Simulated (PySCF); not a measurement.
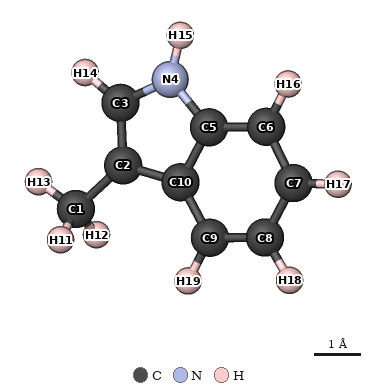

C9H9N, before the relaxation. The picture is a ball-and-stick view, seen at a tilt.

The start comes from GFN2-xTB. Its atoms were then displaced at random by about 0.01 Å.

Theory: PBE0-D3(BJ)/def2-SVP geometry optimisation, gas phase (PySCF).

```xyz
19

C     2.6101   -0.8438   -0.3875
C     1.4326    0.1120   -0.2499
C     1.4444    1.4745   -0.3305
N     0.2388    1.9910   -0.1403
C    -0.6674    0.9510    0.0512
C    -2.0382    0.9680    0.2894
C    -2.6488   -0.2562    0.4573
C    -1.9245   -1.4464    0.3921
C    -0.5840   -1.4581    0.1909
C     0.0747   -0.2495    0.0091
H     2.4182   -1.5035   -1.2169
H     2.7174   -1.4156    0.5178
H     3.4789   -0.2519   -0.5784
H     2.2820    2.1331   -0.4885
H    -0.0403    2.9538   -0.1451
H    -2.5875    1.9046    0.3464
H    -3.7210   -0.2764    0.6347
H    -2.4787   -2.3780    0.5384
H    -0.0373   -2.4013    0.1306
```

Q: Predict the outcome.

A: Over 6 geometry steps the energy falls by 21.4 kJ/mol. H13 moves most after the best rigid fit: 0.064 Å. By element the largest moves are H 0.064 Å, C 0.037 Å, N 0.032 Å. Some distances before and after: C3–N4 1.325 → 1.377 Å, C1–C2 1.523 → 1.490 Å, C8–C9 1.356 → 1.388 Å, C1–H13 1.068 → 1.100 Å. Bond angles that change, for instance: C2–C1–H13 107.3° → 111.4°, H12–C1–H13 111.3° → 107.7°, C3–N4–H15 128.8° → 125.3°.

The structure at the end:

```xyz
19

C     2.5978   -0.8216   -0.3915
C     1.4490    0.1170   -0.2485
C     1.4727    1.4878   -0.3251
N     0.2071    1.9974   -0.1395
C    -0.6710    0.9654    0.0626
C    -2.0501    0.9727    0.2938
C    -2.6798   -0.2529    0.4635
C    -1.9568   -1.4602    0.4050
C    -0.5884   -1.4650    0.1759
C     0.0772   -0.2412    0.0000
H     2.4439   -1.5244   -1.2271
H     2.7388   -1.4297    0.5176
H     3.5363   -0.2804   -0.5795
H     2.3179    2.1513   -0.5017
H    -0.0336    2.9768   -0.1455
H    -2.6139    1.9076    0.3394
H    -3.7567   -0.2811    0.6456
H    -2.4861   -2.4059    0.5429
H    -0.0351   -2.4067    0.1327
```

The end point in the same view:

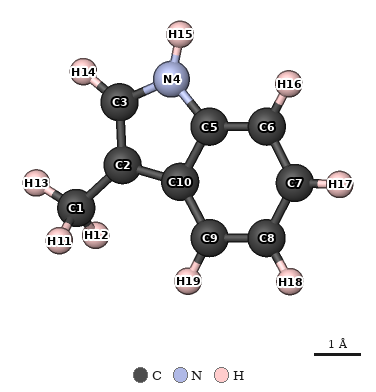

The PBE0-D3(BJ)/def2-SVP geometry optimisation behind this (19 atoms in its input) took 1.9 min (wall time) on one thread of Intel Xeon Platinum 8488C, with a peak memory of 0.77 GiB. The host was shared with other jobs, which can slow a run.
